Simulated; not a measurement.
## PbO (model cell, started as layered BN type): phonon inputs changed

Aim: a phonon run on PbO (model cell, started as layered BN type) at the usual settings, then tests of other inputs against it.

Main program and level: unnamed code; DFT PBEsol, scalar-relativistic, plane waves, PAW; PAW set soft_1.

The structure was built from a prototype and need not be the compound's stable phase.

## Step 1: Set-up

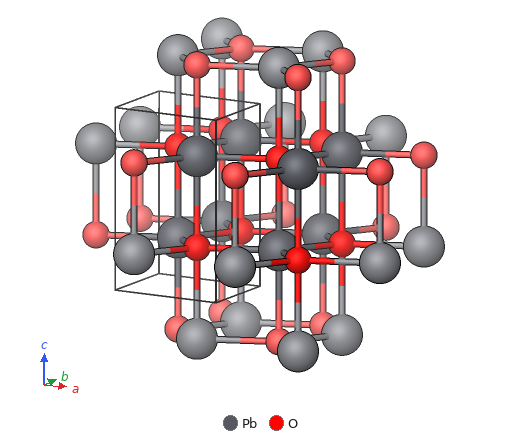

The starting structure, seen slightly off an axis (lead dark grey, oxygen red). 2×2×1 cells are drawn. Some periodic images of atoms are drawn too.

## Step 2: Linear response at the zone centre

The cell comes from relaxations at this level that are not shown. The zone centre comes first: it holds the modes that light can see, as far as symmetry allows. The response to a homogeneous field gives the Born charges and the dielectric tensor, and its change with displacement the Raman tensors.

File input.yaml:

```yaml
crystal:
  lattice:
    - [4.2392552545, 2.9652e-06, 0.0]
    - [-2.1196301952, 3.671301261, 0.0]
    - [0.0, 0.0, 5.2432298645]
  atoms:
    - { symbol: Pb, position: [0.3333333333, 0.6666666667, 0.25] }
    - { symbol: Pb, position: [0.6666666667, 0.3333333333, 0.75] }
    - { symbol: O, position: [0.6666666667, 0.3333333333, 0.25] }
    - { symbol: O, position: [0.3333333333, 0.6666666667, 0.75] }
kpoints:
  mp_grid: { grid: [9, 9, 4] }
hamiltonian:
  xc: pbesol
  pseudopotentials: { kind: paw, paw: { folder: soft_1 }, xc_functional: pbe }
scf:
  occupations: { method: fixed }
output:
  eigenvalues: true
phonons:
  method: dfpt
  dielectric: true
  rigid_motions: translations
  raman: true
```

Run with:

```
$ dft run input.yaml --threads 4 --pin off --max-ram 10240MiB --backend cpu --events-out ev --progress --plain --runs-dir out
```

Numbers of over 12 decimals in the logs are rounded to 6 here.

What it wrote:

```text
Engine: dft, aarch64-unknown-linux-gnu
Pseudopotentials: kind: paw
Pseudopotential: Pb, paw, valence charge 14, recommended cutoff 420 eV (normal), soft_1/Pb.paw
Pseudopotential: O, paw, valence charge 6, recommended cutoff 420 eV (normal), soft_1/O.paw
Functional definition: PBEsol
  exchange = pbesol_x
  correlation = pbesol_c
Crystal: 4 atoms, lattice volume = 81.603 Å³
Basis set: ecut = 420 eV, 1595 PW (Γ), exchange–correlation on 60×60×72 points (8 copies of the dense FFT grid, shifted against one another)
Bands: 24, of which v1, the nominal top of the filled ones, is band 20 counted from 1 (19 counted from 0)
Symmetry: 24 space group operations
k-points: 95 of 324 (irreducible under 2 space group operations, time reversal used)
Non-local potential: Pb, projectors of the file, l = 0: 2, l = 1: 2, l = 2: 2, l = 3: 1
Non-local potential: O, projectors of the file, l = 0: 2, l = 1: 2, l = 2: 1
PAW form: soft (Blöchl's): semilocal exchange-correlation on the pseudo side does not see the compensation charge
PAW frozen core: Pb, regenerated for the run's functional, and the local potential with it (the file was generated under x = pbe(κ = 0.804, μ = 0.219515), c = pbe(β = 0.066725))
PAW frozen core: O, regenerated for the run's functional, and the local potential with it (the file was generated under x = pbe(κ = 0.804, μ = 0.219515), c = pbe(β = 0.066725))
PAW one-centre angular grid: Pb, 590 points (default); XC on 64 Gauss nodes
PAW one-centre angular grid: O, 110 points (default); XC on 64 Gauss nodes
Initial density: superposition of atomic densities (chi_scale 0.1, normalization cell, long waves kept (reshape's long-wave potential 0.00 eV rms))
Initial wavefunctions: pseudopotential atomic-orbital guess
Functional: x = pbesol(κ = 0.804, μ = 0.123457), c = pbesol(β = 0.046)
SCF iter   1: F=—  HF=-24634.821767 eV  |F-HF|=—  |Δ(HF+E_count)|=         —  Δρ=3.20e-2  dr2=1.34e0  ethr=3.10e-3  ⟨swp⟩=5.0  Hψ=8633  notcnv=0  defer=171
preconditioner: auto → Resta (q_TF=auto, 2.423 Å⁻¹)  ε∞=3.9  [insulator: Δε(μ)=1.553 eV  Ē_g=15.229 eV  n_scr=22 (ndim 8)  ℏωp=26.0 eV  f_vac=0.007  ε∞_Penn≈3.9]
SCF iter   2: F=—  HF=-24634.599924 eV  |F-HF|=—  |Δ(HF+E_count)|=   2.22e-1  Δρ=2.37e-2  dr2=3.03e-1  ethr=3.10e-3  ⟨swp⟩=2.6  Hψ=4254  notcnv=0  defer=167
SCF iter   3: F=—  HF=-24634.560669 eV  |F-HF|=—  |Δ(HF+E_count)|=   3.93e-2  Δρ=1.01e-2  dr2=1.57e-1  ethr=7.57e-4  ⟨swp⟩=2.2  Hψ=3057  notcnv=0  defer=185
SCF iter   4: F=—  HF=-24634.539186 eV  |F-HF|=—  |Δ(HF+E_count)|=   2.15e-2  Δρ=2.28e-3  dr2=6.06e-3  ethr=3.94e-4  ⟨swp⟩=2.1  Hψ=2913  notcnv=0  defer=187
SCF iter   5: F=—  HF=-24634.541927 eV  |F-HF|=—  |Δ(HF+E_count)|=   2.74e-3  Δρ=8.60e-4  dr2=8.07e-4  ethr=1.52e-5  ⟨swp⟩=2.1  Hψ=3881  notcnv=0  defer=187
SCF iter   6: F=—  HF=-24634.543064 eV  |F-HF|=—  |Δ(HF+E_count)|=   1.14e-3  Δρ=1.75e-4  dr2=2.20e-5  ethr=2.02e-6  ⟨swp⟩=2.1  Hψ=3249  notcnv=0  defer=187
SCF iter   7: F=—  HF=-24634.543101 eV  |F-HF|=—  |Δ(HF+E_count)|=   3.66e-5  Δρ=2.71e-5  dr2=5.17e-7  ethr=5.51e-8  ⟨swp⟩=2.9  Hψ=4312  notcnv=0  defer=112
SCF iter   8: F=—  HF=-24634.543100 eV  |F-HF|=—  |Δ(HF+E_count)|=   1.21e-6  Δρ=3.92e-6  dr2=1.11e-8  ethr=1.29e-9  ⟨swp⟩=2.0  Hψ=3996  notcnv=0  defer=12
SCF iter   9: F=—  HF=-24634.543100 eV  |F-HF|=—  |Δ(HF+E_count)|=   2.46e-8  Δρ=1.05e-6  dr2=8.55e-10  ethr=2.77e-11  ⟨swp⟩=2.4  Hψ=4137  notcnv=0  defer=12
SCF iter  10: F=-24634.543100 eV  HF=-24634.543100 eV  |F-HF|=3.64e-11  |Δ(HF+E_count)|=   1.16e-9  Δρ=1.83e-7  dr2=2.00e-11  ethr=1.00e-12  ⟨swp⟩=9.3  Hψ=15342  notcnv=0
SCF 1 converged in 10 iterations: F = -24634.543100 eV  dr2 = 2.00e-11
  greatest PAW one-centre occupation: 0.983 electrons in one spin orbital (limit 2), on the Pb atom at site 1 (counted from 0), in its partial waves of l = 2
NSCF: frozen V_eff on 4 k-points
DFPT response loops at Γ: preconditioner auto → Resta (q_TF=auto, 2.423 Å⁻¹)  ε∞=7.1 (no band partly filled); β = 1.00, the filter's whole step (`scf.mixing.beta` (0.50) is not read by the response loops at its default; to damp them type it under 1.00, their step now; it binds the ground state too); Broyden in place of MSR1
── the response to a field inside a basis, on 12×12×8 k-points: an SCF that follows is theirs, and a resumed run solves both again ──
Bands: 21, of which v1, the nominal top of the filled ones, is band 20 counted from 1 (19 counted from 0)
k-points: 168
Initial density: handed on by an earlier stage of this run
Initial wavefunctions: pseudopotential atomic-orbital guess (no wavefunctions were taken with the density)
Eigensolver: Dense (168 Hₖ)
SCF iter   1: F=—  HF=-24634.547732 eV  |F-HF|=—  |Δ(HF+E_count)|=         —  Δρ=6.69e-4  dr2=2.02e-4  ethr=1.00e-1
preconditioner: auto → Resta (q_TF=auto, 2.423 Å⁻¹)  ε∞=4.7  [insulator: Δε(μ)=1.213 eV  Ē_g=13.523 eV  n_scr=22 (ndim 8)  ℏωp=26.0 eV  f_vac=0.092  ε∞_Penn≈4.7]
SCF iter   2: F=—  HF=-24634.547695 eV  |F-HF|=—  |Δ(HF+E_count)|=   3.74e-5  Δρ=3.85e-4  dr2=4.25e-5  ethr=5.04e-7
SCF iter   3: F=—  HF=-24634.547686 eV  |F-HF|=—  |Δ(HF+E_count)|=   8.25e-6  Δρ=1.64e-4  dr2=1.32e-5  ethr=1.06e-7
SCF iter   4: F=—  HF=-24634.547683 eV  |F-HF|=—  |Δ(HF+E_count)|=   3.00e-6  Δρ=1.82e-5  dr2=3.17e-7  ethr=3.30e-8
SCF iter   5: F=—  HF=-24634.547683 eV  |F-HF|=—  |Δ(HF+E_count)|=   2.97e-8  Δρ=2.88e-6  dr2=1.38e-8  ethr=7.92e-10
SCF iter   6: F=—  HF=-24634.547683 eV  |F-HF|=—  |Δ(HF+E_count)|=   1.01e-8  Δρ=1.17e-6  dr2=2.01e-9  ethr=3.45e-11
SCF iter   7: F=-24634.547683 eV  HF=-24634.547683 eV  |F-HF|=6.18e-11  |Δ(HF+E_count)|=   2.57e-9  Δρ=2.02e-7  dr2=3.52e-11  ethr=5.02e-12
SCF 1 converged in 7 iterations: F = -24634.547683 eV  dr2 = 3.52e-11
DFPT response loops at Γ: preconditioner auto → Resta (q_TF=auto, 2.423 Å⁻¹)  ε∞=7.0 (no band partly filled); β = 1.00, the filter's whole step (`scf.mixing.beta` (0.50) is not read by the response loops at its default; to damp them type it under 1.00, their step now; it binds the ground state too); Broyden in place of MSR1
DFPT response loops at Γ: mixed as the last ones told, above
WARN: field response: ε∞ stands inside a basis, on 12×12×8 points; the force constants stand on the 9×9×4 k-mesh, whose period is 9.51 times the interband length at k = (0.3333, 0.3333, -0.5000), direct gap 1.197 eV, under 14: take them and everything formed from them as unconverged, and compare with a denser kpoints.mp_grid
SCF converged after 10 iterations
Free energy (F): -24634.543100 eV
Harris-Foulkes:  -24634.543100 eV  (|F-HF|=3.64e-11)
Internal energy: -24634.543100 eV  (E = F + TS)
E sigma→0 (E₀):  -24634.543100 eV
Fermi energy:    8.807461 eV
--- Per-component energies (eV) ---
  E_band       = -110.217771
  E_kinetic    = 917.247361
  E_local      = -2872.122159  (includes V_loc(G=0)·N_el)
  E_nonlocal   = 719.465990
  E_hartree    = 1099.881323
  E_xc         = -551.628712
  E_vxc        = -459.475723  (∫ρ·V_xc dr)
  E_paw        = -20791.919603  (= ΣΔE_a)
  E_vpaw       = -615.097412  (= ΣTr[D̂ρ^β])
  E_aug_tail   = 0.001454  (compensation charges beyond the density's cutoff)
  E_ewald      = -3155.663670
  E_core_change = 0.194916  (= ΣΔE_core)
  E_smearing   = -0.000000  (= −TS)
  E_closure    = 0.000000  (closes the sum)
  Σ components = -24634.543100   (vs F -24634.543100, Δ=0.00e0)
--- Band table (eV; the first three rows and the last of 95) ---
  k-point 0: bands = [... 16 lower, 5.2983, 6.1487, 6.1715, 6.1715, 12.6429, 12.9015, 12.9015, 13.5961]
  k-point 1: bands = [... 16 lower, 5.4514, 6.0766, 6.0766, 6.7762, 12.1418, 12.8075, 12.8075, 13.2931]
  k-point 2: bands = [... 16 lower, 5.7929, 5.7929, 7.2590, 7.2590, 11.9917, 11.9917, 12.8660, 12.8660]
  k-point 94: bands = [... 16 lower, 6.2922, 6.2922, 8.2762, 8.2762, 10.1422, 10.1422, 12.5618, 12.5618]
--- Phonons (Γ-DFPT): 4 representative perturbations + reference, on 95 of 324 k-points (Σ response iterations 14) ---
  k mesh reduced under 2 symmetry operations, with k and −k counted as one. Each operation leaves every solved perturbation unchanged. A smaller set is not considered because the run solves the response to a homogeneous field
  ASR residual: 7.077e-5 → 0.000e0 eV/Å²; symmetrization residual: 1.266e-4 eV/Å²
  ASR residual per site (eV/Å²): 7.08e-5 7.08e-5 5.87e-5 5.87e-5
  Γ frequencies (cm⁻¹): -205.03 -127.48 0.00 0.00 0.00 57.94 57.94 102.21 217.86 217.86 247.42 247.42
  ε∞ (high-frequency dielectric tensor):
        8.279305     0.000000     0.000000
        0.000000     8.279305    -0.000000
        0.000000    -0.000000    10.681493
  softest optical mode at Γ: -205.03 cm⁻¹; the repairs (sum rule, projections) moved no ω² at Γ by more than (5.18 cm⁻¹)²
  Born effective charges Z* (e; rows j = field, columns β = displacement):
    site 0:
         2.41588    0.00000    0.00000
         0.00000    2.41588   -0.00000
         0.00000   -0.00000    3.59182
    site 1:
         2.41588    0.00000    0.00000
         0.00000    2.41588   -0.00000
         0.00000   -0.00000    3.59182
    site 2:
        -2.41588   -0.00000   -0.00000
        -0.00000   -2.41588    0.00000
        -0.00000    0.00000   -3.59182
    site 3:
        -2.41588   -0.00000   -0.00000
        -0.00000   -2.41588    0.00000
        -0.00000    0.00000   -3.59182
  Z* charge neutrality: 5.778e-2 e pre-enforcement
  solved inside a basis spanned on kpoints, on 12×12×8 k-points transformed towards the longest dipole: ε∞ is read to err by 4.8e-2, Z* by 6.9e-2 e (field_mesh: kpoints solves on kpoints); Z* is corrected for what the basis lacks
  Raman tensors (in the event stream and the table raman_tensors.tsv): an entry may err by 6.1e-2 Å², one of the second-order susceptibility by 1.1e-18 pm/V (basis, points and sum rule); their sum over the sites missed zero by 7.105e-15 Å² ahead of its enforcement
  optical modes at Γ without the LO–TO term, one row a degenerate level:
      ω (cm⁻¹)  modes    IR ((D/Å)²/amu)  static Raman (Å⁴/amu)  depolarisation
       -205.03      1             0.0000                 0.0000               —
       -127.48      1            40.0803                 0.0000               —
         57.94      2             0.0000                 8.2172           0.750
        102.21      1             0.0000                 0.0000               —
        217.86      2             0.0000               938.3073           0.750
        247.42      2            36.2646                 0.0000               —
  optical modes at Γ + LO–TO along q̂ = [1.0000, 0.0000, 0.0000]:
      ω (cm⁻¹)  modes    IR ((D/Å)²/amu)  static Raman (Å⁴/amu)  depolarisation
       -205.03      1             0.0000                 0.0000               —
       -127.48      1            40.0803                 0.0000               —
         57.94      2             0.0000                 8.2172           0.750
        102.21      1             0.0000                 0.0000               —
        217.86      2             0.0000               938.3073           0.750
        247.42      1            18.1323                 0.0000               —
        344.18      1            18.1323                 0.0000               —
  optical modes at Γ + LO–TO along q̂ = [0.0000, 1.0000, 0.0000]:
      ω (cm⁻¹)  modes    IR ((D/Å)²/amu)  static Raman (Å⁴/amu)  depolarisation
       -205.03      1             0.0000                 0.0000               —
       -127.48      1            40.0803                 0.0000               —
         57.94      2             0.0000                 8.2172           0.750
        102.21      1             0.0000                 0.0000               —
        217.86      2             0.0000               938.3073           0.750
        247.42      1            18.1323                 0.0000               —
        344.18      1            18.1323                 0.0000               —
  optical modes at Γ + LO–TO along q̂ = [0.0000, 0.0000, 1.0000]:
      ω (cm⁻¹)  modes    IR ((D/Å)²/amu)  static Raman (Å⁴/amu)  depolarisation
       -205.03      1             0.0000                 0.0000               —
         57.94      2             0.0000                 8.2172           0.750
        102.21      1             0.0000                 0.0000               —
        217.86      2             0.0000               938.3073           0.750
        247.42      2            36.2646                 0.0000               —
        286.05      1            40.0803                 0.0000               —
```

Elapsed: 8.5 min, on 4 threads of Arm Neoverse V1, shared host; peak memory 2.6 GiB.

In the SCF lines HF is the Harris–Foulkes energy and dr2 the Hartree energy of the density residual, in eV; the loop may stop once dr2 is under the threshold and the program's other checks hold. Hψ counts applications of the Hamiltonian.

A gap read on the k-mesh alone can miss the band edges.

Numbers from this step:

```yaml
gap_on_the_k_mesh: 1.197 eV
volume_per_atom: 20.40 Å³
sum_rule_residual_before_enforcement: 7.08e-5 eV/Å²
miss_of_the_charge_sum_rule: 0.05778 e
estimated_error_of_the_dielectric_tensor: 0.04823
estimated_error_of_the_born_charges: 0.06863 e
point_group: 6/mmm
highest_optical_mode_at_the_zone_centre_no_lo_to_term: 247.4 cm⁻¹
lowest_optical_zone_centre_mode: -205.0 cm⁻¹
mean_high_frequency_dielectric_constant: 9.080
largest_born_charge_third_of_the_trace: 2.808 e
top_of_the_zone_centre_spectrum_with_the_field: 344.2 cm⁻¹
```

Without the LO-TO term. Patterns of degenerate modes are one choice out of their space. Modes at Γ, with each element's share of the kinetic energy (negative means imaginary):

| mode | frequency (cm⁻¹) | symmetry | Pb % | O % |
| --- | --- | --- | --- | --- |
| 1 | -205.0 | B1g | 3 | 97 |
| 2 | -127.5 | A2u | 7 | 93 |
| 3 | 0.0 | acoustic | 93 | 7 |
| 4 | 0.0 | acoustic | 93 | 7 |
| 5 | 0.0 | acoustic | 93 | 7 |
| 6 | 57.9 | E2g | 90 | 10 |
| 7 | 57.9 | E2g | 90 | 10 |
| 8 | 102.2 | B1g | 97 | 3 |
| 9 | 217.9 | E2g | 10 | 90 |
| 10 | 217.9 | E2g | 10 | 90 |
| 11 | 247.4 | E1u | 7 | 93 |
| 12 | 247.4 | E1u | 7 | 93 |

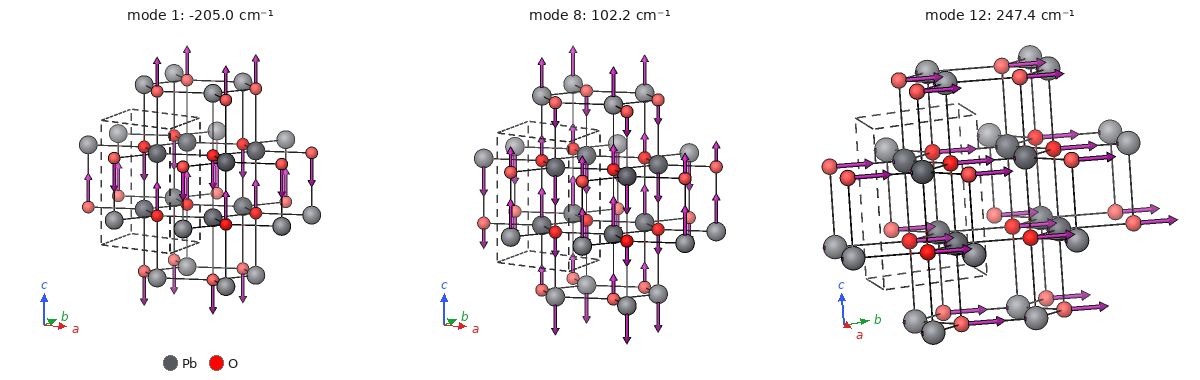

Displacement patterns of modes 1, 8 and 12 at Γ; arrows are exaggerated. 2×2×1 cells are drawn. Some periodic images of atoms are drawn too.

Before it was imposed, the acoustic sum rule was missed by 7.1e-5 eV/Å² and the charge sum rule by 0.058 e. The charge miss is large and points to the mesh or the basis. The lowest optical mode is imaginary, 205.0i cm⁻¹, so the energy falls along it.

The log warns of the k mesh: “the force constants stand on the 9×9×4 k-mesh, whose period is 9.51 times the interband length at k = (0.3333, 0.3333, -0.5000), direct gap 1.197 eV, under 14: take them and everything formed from them as unconverged”.

(Continued in part 2 of 3.)

[Logs are printed without paths, hosts, clocks, repeated set-up lines and the standing remarks that a program may print on its own settings, such as how far it seeks lower states.]

[Hosts, paths, dates, database ids (printed as entryN), source tags and the programs' standing remarks are cut or masked in the printed files.]
